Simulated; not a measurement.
**C$_{8}$H$_{11}$NSi: density, localisation and related maps**

The calculation's input:

```
crystal:
  periodic: [false, false, false]
  atoms:
    - {symbol: C, position_ang: [-0.130602, 2.503960, -1.098245]}
    - {symbol: C, position_ang: [-0.698959, 2.130407, 0.047054]}
    - {symbol: N, position_ang: [-0.713815, 0.860746, 0.616028]}
    - {symbol: Si, position_ang: [-1.812568, 0.476550, 1.912287]}
    - {symbol: C, position_ang: [0.068099, -0.178751, 0.054014]}
    - {symbol: C, position_ang: [-0.532773, -1.364377, -0.351253]}
    - {symbol: C, position_ang: [0.238762, -2.410365, -0.838370]}
    - {symbol: C, position_ang: [1.612188, -2.272606, -0.943370]}
    - {symbol: C, position_ang: [2.213401, -1.083523, -0.548641]}
    - {symbol: C, position_ang: [1.450935, -0.044378, -0.047569]}
    - {symbol: H, position_ang: [-0.197542, 3.537737, -1.406632]}
    - {symbol: H, position_ang: [0.401836, 1.814355, -1.740132]}
    - {symbol: H, position_ang: [-1.230438, 2.866399, 0.644313]}
    - {symbol: H, position_ang: [-3.096490, -0.116375, 1.444379]}
    - {symbol: H, position_ang: [-2.115243, 1.755226, 2.603286]}
    - {symbol: H, position_ang: [-1.147931, -0.492869, 2.815412]}
    - {symbol: H, position_ang: [-1.611560, -1.462491, -0.293598]}
    - {symbol: H, position_ang: [-0.242094, -3.331791, -1.146072]}
    - {symbol: H, position_ang: [2.214846, -3.086190, -1.329396]}
    - {symbol: H, position_ang: [3.289253, -0.970485, -0.620262]}
    - {symbol: H, position_ang: [1.916198, 0.879623, 0.273568]}
basis:
  gaussian: {orbitals: def2-TZVPP}
hamiltonian: {xc: pbe0, dispersion: d4}
output: {orbitals: {seedname: orbitals}}
```

Command:

```sh
dft run in.yaml --threads 4 --pin off --events-out ev --progress --plain --max-ram 46080MiB --backend cuda --devices 0, --max-vram 37GiB
```

Geometry: PBE0-D4/def2-TZVP.

Level of theory: RKS PBE0-D4/def2-TZVPP.

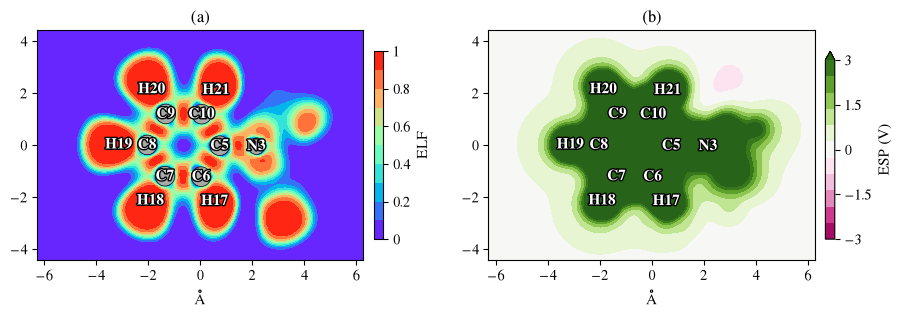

Figure 1. (a) electron localisation function; (b) molecular electrostatic potential on the plane of atoms C7, C8 and C9. Grey discs cover the atomic cores in the ELF map.

**What does the map show?**

Atoms in the plane: N, C and H. C–N (1.42 Å): the ELF peaks at about 0.90 between the atoms, as expected for localised, covalent bonding. C–H (1.08 Å): the ELF climbs to about 1 towards the hydrogen, as it does in any bond to H: a covalent bond by its length. C–C (1.38 Å): the ELF peaks at about 0.95 between the atoms: localised, covalent bonding. In this plane, outside the dense part of the molecule, the potential is most negative (−0.4 V) near C2, which lies off the plane.

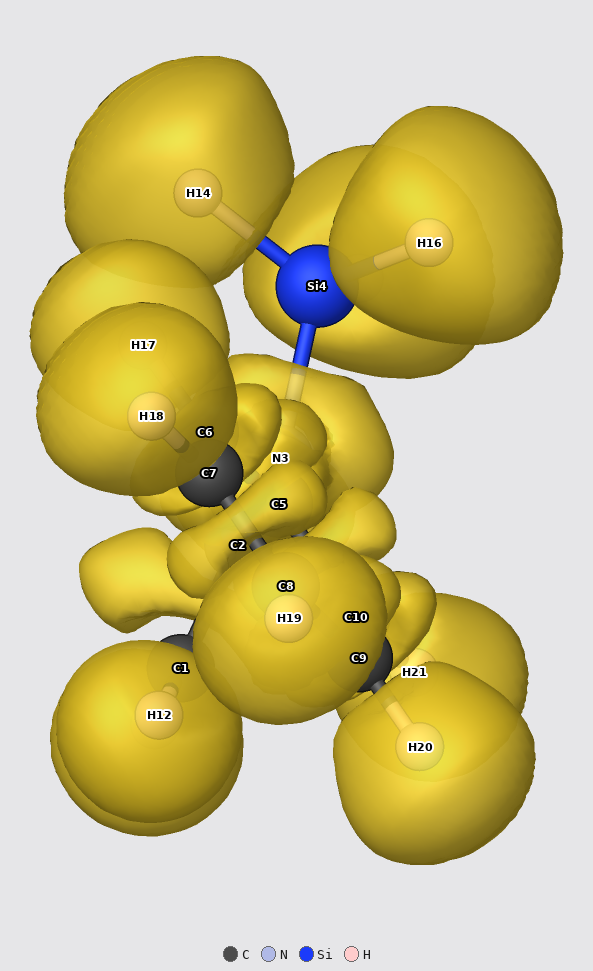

Figure 2. Isosurface of the ELF at 0.75 (yellow), seen at an oblique angle. Only the valence region is drawn (cores and ρ < 0.01 e/Å³ removed).

**Describe the localisation domains.**

The surface consists of seven regions between bonded C–C atoms (shared pairs), eleven regions around hydrogen nuclei and one region on N in which the atom's valence shell and bonds are merged. Profiles from the grid: C–C (1.33 Å): the ELF peaks at about 0.95 between the atoms (a multiple bond). C–N (1.39 Å): the ELF peaks at about 0.90 between the atoms, as expected for a covalent bond.

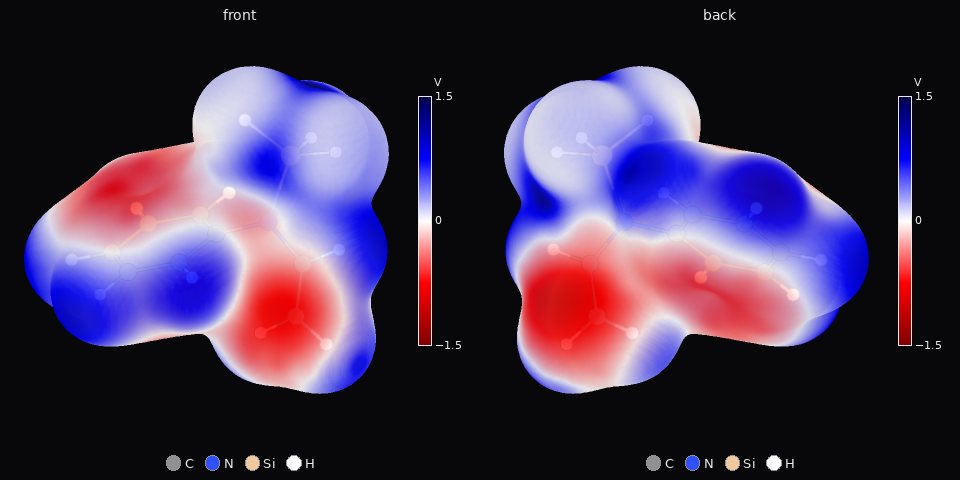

Figure 3. The electrostatic potential painted on the density surface at 0.002 e/bohr³, seen from the front and from behind; the colour scale runs from red (negative) to blue (positive).

**Which sites attract a positive test charge, and which a negative one?**

A positive charge is drawn to the negative regions and a negative charge to the positive ones. The most negative region (about −0.9 V) lies over the π face of C1, the most positive (about +1.2 V) over Si4.

The PBE0-D4/def2-TZVPP single point behind this (21 atoms in its input) took 5.5 s (wall time) on one NVIDIA H100 GPU, with 4 threads of AMD EPYC 7R13. The host and GPU were shared, so the time is rough. The program was a development build.
